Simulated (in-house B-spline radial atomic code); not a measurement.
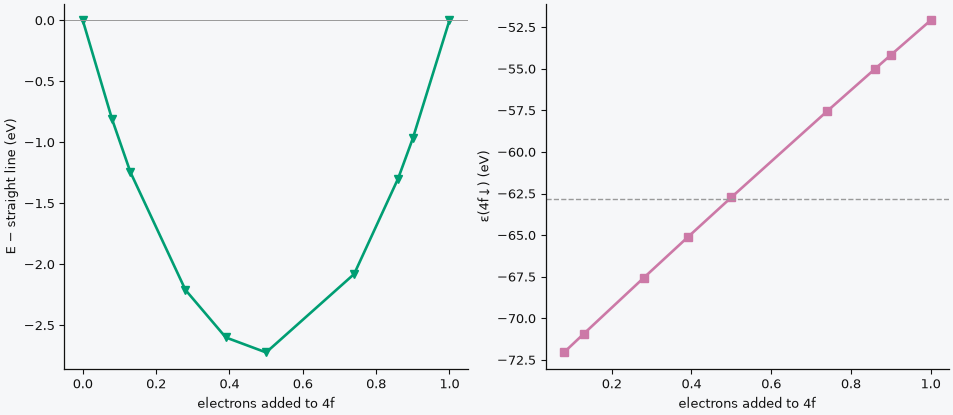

All numbers are computed, not measured: scalar-relativistic (spin-free one-electron X2C) PW91, spin-polarised, spherical fractional occupations, Fermi nucleus, basis-set limit (an in-house B-spline radial code). The occupation of the 4f shell is varied from Dy⁵⁺ ([Xe] 4f7 (high spin)) to Dy⁴⁺ ([Xe] 4f8 (high spin)), with spherical fractional occupations. The plot shows the total energy less the straight line between the end points, and the eigenvalue of 4f↓ (the dashed line is minus the energy to take the whole electron out).

Describe the curve.

The curve is convex (below the straight line), with the largest deviation among the points computed, −2.72 eV, at 0.5. The end points differ by 62.8 eV, the energy to take the electron out. The eigenvalue, which is the slope of the energy (Janak's theorem), moves from −72.0 eV at 0.08 to −52.1 eV at 1; for a straight line it would stay constant, and a parabola would sag by an eighth of this change, scaled to a whole electron, 2.71 eV. Convexity is the mark of the delocalisation error, which puts fractional charges too low; for p, d and f shells the spherical spreading of the fraction adds to it.

Run times: 10 timed runs behind this took 0.17 to 0.3 s of wall time each (median 0.18 s), on one thread (processor not recorded).
